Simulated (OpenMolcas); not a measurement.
# A ladder of methods for GeH2ClO (SMILES [O][GeH2][Cl])

GeH2ClO has 5 atoms, charge 0, and is taken as a doublet. SMILES: `[O][GeH2][Cl]`. Geometry: relaxed at PBE0-D4/def2-TZVP.

```xyz
5

O    -0.2724   -0.5918    1.6255
Ge    0.1237   -0.0812   -0.0345
Cl   -1.3471    1.2901   -0.7789
H     0.0810   -1.3438   -0.8990
H     1.4646    0.6530    0.0454
```

Each level gives the dipole moment (D). The values are calculated.

| level | kind | program | value (D) | CPU time |
| --- | --- | --- | --- | --- |
| UHF/def2-SVPD | Hartree–Fock | OpenMolcas | 2.34 | 28 s |
| USVWN5/def2-SVPD | LDA | OpenMolcas | 2.62 | 54 s |
| UBLYP/def2-SVPD | GGA | OpenMolcas | 2.39 | 71 s |
| UPBE/def2-SVPD | GGA | OpenMolcas | 2.38 | 66 s |
| UM06-L/def2-SVPD | meta-GGA | OpenMolcas | 2.37 | 75 s |
| UTPSS/def2-SVPD | meta-GGA | OpenMolcas | 2.27 | 75 s |
| UB3LYP/def2-SVPD | global hybrid | OpenMolcas | 2.31 | 72 s |
| UPBE0/def2-SVPD | global hybrid | OpenMolcas | 2.29 | 70 s |

All-electron rows without a relativistic Hamiltonian named are non-relativistic. The values span 2.27 to 2.62 D. Magnitudes only. CPU times are rough (shared hosts).

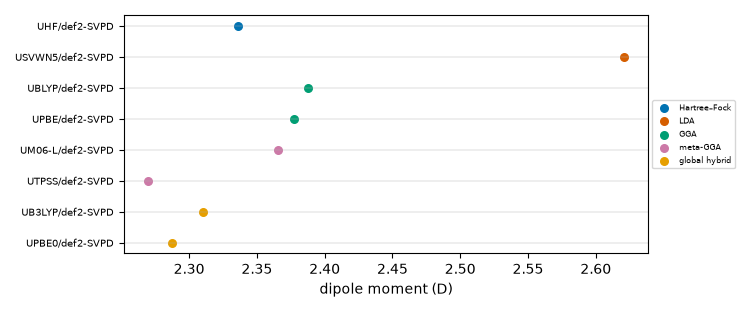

The values of the table, level by level.

Hardware used for the timed runs behind this: one thread of AMD EPYC 7R43 (Zen 3). The machines were shared with other jobs.
